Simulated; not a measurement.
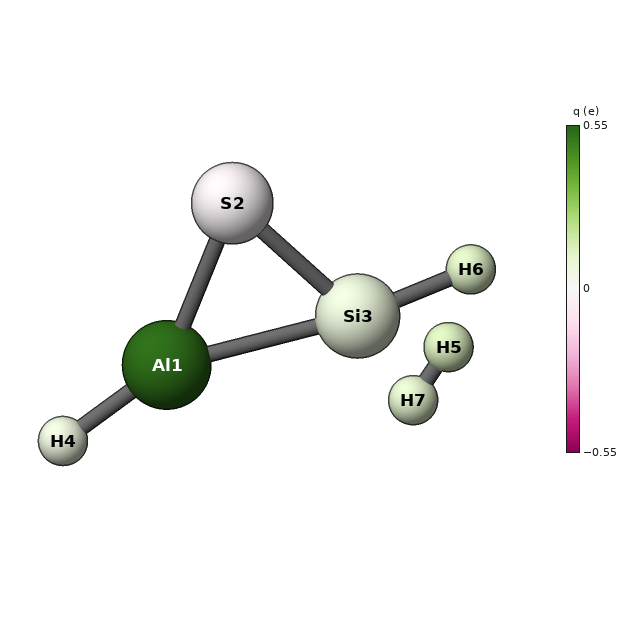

Atoms are coloured by their Mulliken charges. The species has charge +1 and is a spin singlet. Computed geometry: PBE0-D4/def2-TZVP optimisation. No frequency run is at hand to confirm it as a minimum. Level of theory: RKS PBE0-D4/def2-TZVP.

Which atom carries the highest charge (most positive or least negative)?

Al1 (0.52 e).

And the lowest?

S2 (−0.02 e).

Give the Mulliken charges atom by atom.

| atom | value (e) |
| --- | --- |
| Al1 | 0.52 |
| S2 | −0.02 |
| Si3 | 0.07 |
| H4 | 0.07 |
| H5 | 0.13 |
| H6 | 0.12 |
| H7 | 0.11 |

Mulliken values depend strongly on the basis set and can even reverse the polarity of a bond.

Run time: a run of the PBE0-D4/def2-TZVP calculation behind this (7 atoms in its input) needed 32 s (wall time) on 2 threads of Intel Xeon Platinum 8259CL. The host was shared, so the time is rough. The program was a development build.
